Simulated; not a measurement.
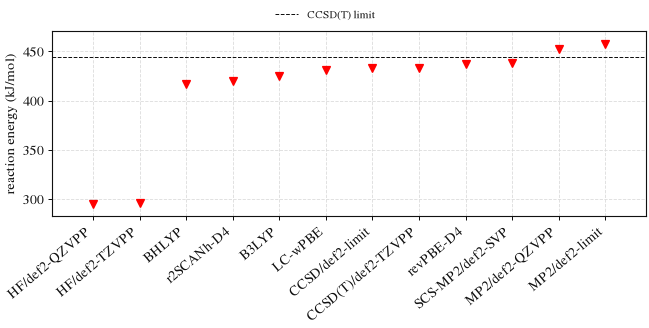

Electronic reaction energy of C₂H₈ClNSi (CCN[SiH2]Cl) → CH₂ ([CH2]) [triplet] + CH₆ClNSi (CN[SiH2]Cl) (SMILES in brackets) at several levels (functionals in def2-TZVPP unless a basis is named), isolated molecules at PBE0-D4 triple-zeta geometries, minima by their frequencies, no zero-point or thermal terms. The line is frozen-core CCSD(T) at the basis limit (MP2 extrapolated from triple and quadruple zeta, plus CCSD(T) less MP2 in a smaller set). No dispersion term is added to BHLYP, B3LYP and LC-wPBE. The distance of CCSD(T)/def2-TZVPP, SCS-MP2/def2-SVP and MP2/def2-QZVPP to the limit includes basis error. The limit lies 11.3 kJ/mol from CCSD(T)/def2-TZVPP, so the line itself is uncertain by a part of that.

What do zero-point energy and temperature add?

Answer. Zero-point change −29.6 kJ/mol; at 298.15 K and 1 bar the CCSD(T) limit plus thermal terms gives an enthalpy of reaction of 422.1 and a free energy of 372.5 kJ/mol (harmonic PBE0-D4 modes, ideal gas).

Give the values.

Answer.
```tsv
level	kJ/mol	less CCSD(T) limit
HF/def2-QZVPP	295.3	−149.4
HF/def2-TZVPP	295.4	−149.3
BHLYP	416.8	−27.9
r2SCANh-D4	419.6	−25.1
B3LYP	424.6	−20.1
LC-wPBE	431.3	−13.4
CCSD/def2-limit	433.3	−11.4
CCSD(T)/def2-TZVPP	433.4	−11.3
revPBE-D4	437.1	−7.6
SCS-MP2/def2-SVP	437.8	−6.9
MP2/def2-QZVPP	452.7	8.0
MP2/def2-limit	457.5	12.8
CCSD(T) limit	444.7	0.0
```

Note: one conformer of each flexible molecule; other spin states of the triplet species weren't compared here.
